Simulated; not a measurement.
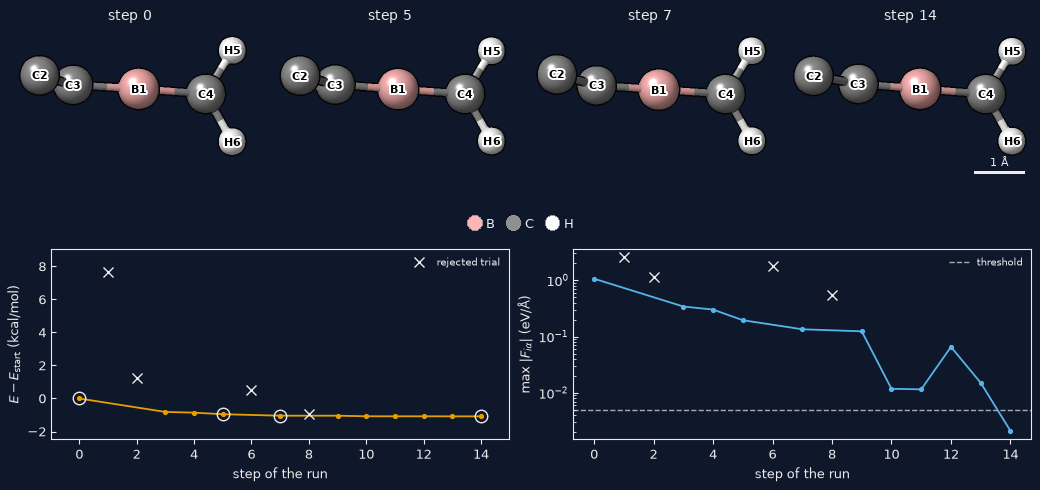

Frames of a relaxation of C$_{3}$H$_{2}$B (charge +1), marked on the history of the run. The picture is a ball-and-stick view, seen at a tilt.



The calculation used RKS PBE0-D4/def2-TZVP. (force threshold 0.005 eV/Å; at most 200 steps)

**What happens along the run?**

After 10 accepted moves (14 points after the start) the energy has fallen by 1.08 kcal/mol. Largest force component: 1.1 eV/Å at the start, 0.0021 eV/Å at the end. The line search rejected the trial steps at points 1, 2, 6, 8 of the run, counted from 0. C3 moves most after the best rigid fit: 0.16 Å. By element the largest moves are C 0.16 Å, B 0.03 Å, H 0.03 Å. Near-neighbour distances that change, for instance: B1–C3 1.408 → 1.375 Å, C4–H5 1.111 → 1.092 Å, B1–C4 1.482 → 1.472 Å. Among the angles between lasting bonds that change: B1–C3–C2 140.3° → 158.2°, C3–B1–C4 176.0° → 179.7°. Cost: 30 s on 2 threads of Arm Neoverse V1, on a shared host. From step 0 to 5: C3 moves most (0.05 Å), energy −0.95 kcal/mol. From step 5 to 7: C2 moves most (0.07 Å), energy −0.09 kcal/mol. From step 7 to 14: C2 moves most (0.08 Å), energy −0.04 kcal/mol.

```csv
step,"E − E(0), kcal/mol","largest force component, eV/Å",note
0,0.00,1.0672,
1,7.67,2.5494,rejected
2,1.23,1.1261,rejected
3,-0.81,0.3424,
4,-0.86,0.3022,
5,-0.95,0.1955,
6,0.53,1.8183,rejected
7,-1.04,0.1350,
8,-0.94,0.5425,rejected
9,-1.04,0.1240,
10,-1.08,0.0118,
11,-1.08,0.0116,
12,-1.08,0.0657,
13,-1.08,0.0151,
14,-1.08,0.0021,
```
